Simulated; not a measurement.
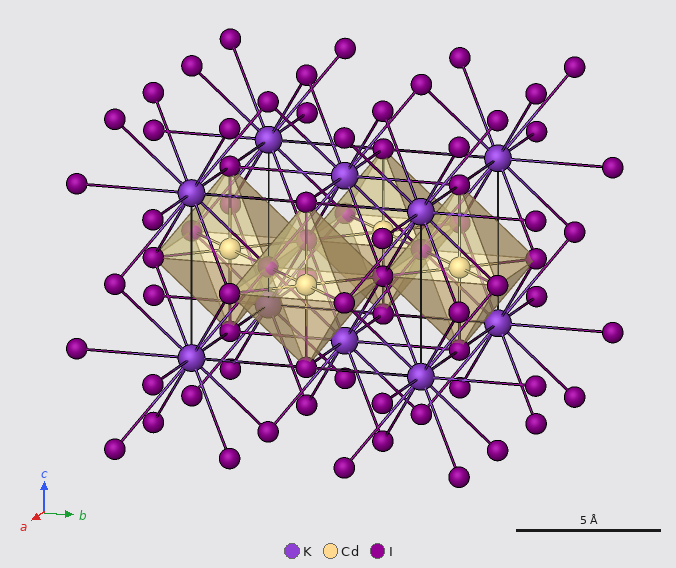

An orthographic polyhedral view of the structure, slightly off an axis. The lines enclose the conventional unit cell; boundary atoms appear with their images. Some atoms of the next cells are drawn as well.

KCdI3, space group Cmmm (No. 65), a = 8.312 Å, b = 8.480 Å, c = 5.937 Å, α = 90.00°, β = 90.00°, γ = 90.00°. Provenance: a structure type filled with these elements by a generator (whether the compound takes this form wasn't checked). The cell was then strained or its atoms displaced on purpose. It was run through an electronic-structure code as a DFT input.

This one geometry was computed with an electronic-structure code (DFT, plane waves, PAW) at three levels of theory: PBE, r2SCAN and HSE06. It was relaxed with r2SCAN and then strained.

**How does the band gap change with the level of theory?**

PBE: a metal; r2SCAN: a gap of 0.17 eV, indirect; HSE06: a gap of 0.56 eV, indirect.

**Collect the results in a table.**

| level | cutoff (eV) | k-mesh of the run's cell | gap (eV) | pressure (GPa) |
| --- | --- | --- | --- | --- |
| PBE | 420 | 4×4×4 | metal | 0.6 |
| r2SCAN | 500 | 4×4×4 | 0.17 | 0.0 |
| HSE06 | 420 | 4×4×4 | 0.56 | 0.1 |

Gaps are taken on the k-mesh, the band path or extra points of each run.

Wall times with 5 atoms in the input: PBE single point, 4.1 s; r2SCAN single point, 9.4 s; HSE06 single point, 2.6 min. They ran on 4 threads of Arm Neoverse V1. This isn't a like-for-like benchmark. The hosts were shared, so the times are rough. The program was a development build.
